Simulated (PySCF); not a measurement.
```csv
atom,x (Å),y (Å),z (Å)
O,2.0666,-0.0701,1.1433
B,1.3581,0.0728,-0.0032
O,1.9831,0.2947,-1.1671
C,-0.2229,-0.0207,0.0343
N,-1.0385,0.1016,-1.0411
C,-2.2663,-0.0177,-0.6855
S,-2.4289,-0.2875,1.0202
N,-0.8132,-0.2301,1.1927
H,1.5366,-0.2202,1.9267
H,2.9384,0.3396,-1.1007
H,-3.1075,0.0403,-1.3455
```

Geometry: GFN2-xTB.

Method: PBE0/pcSseg-1, SCF density, gas phase, non-relativistic (PySCF).

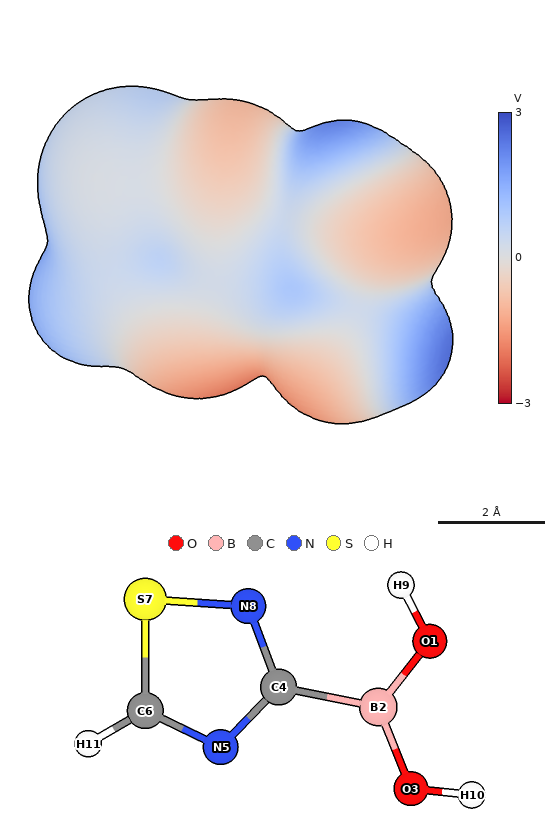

C₂H₃BN₂O₂S (SMILES OB(O)c1ncsn1). The electrostatic potential painted on the density surface at 0.002 e/bohr³, seen at a tilt; the colour scale runs from red (negative) to blue (positive). The bare structure is drawn below in the same view.

> Describe the electrostatic potential map.

The most negative region (about −1.9 V) lies over O3 and N5, the most positive (about +2.4 V) over H10.

Run time: the PBE0/pcSseg-1 NMR shielding run behind this (11 atoms in its input) took 21 s of wall time on one thread of Arm Neoverse V1, with a peak memory of 0.71 GiB. The host was shared, so the time is rough.
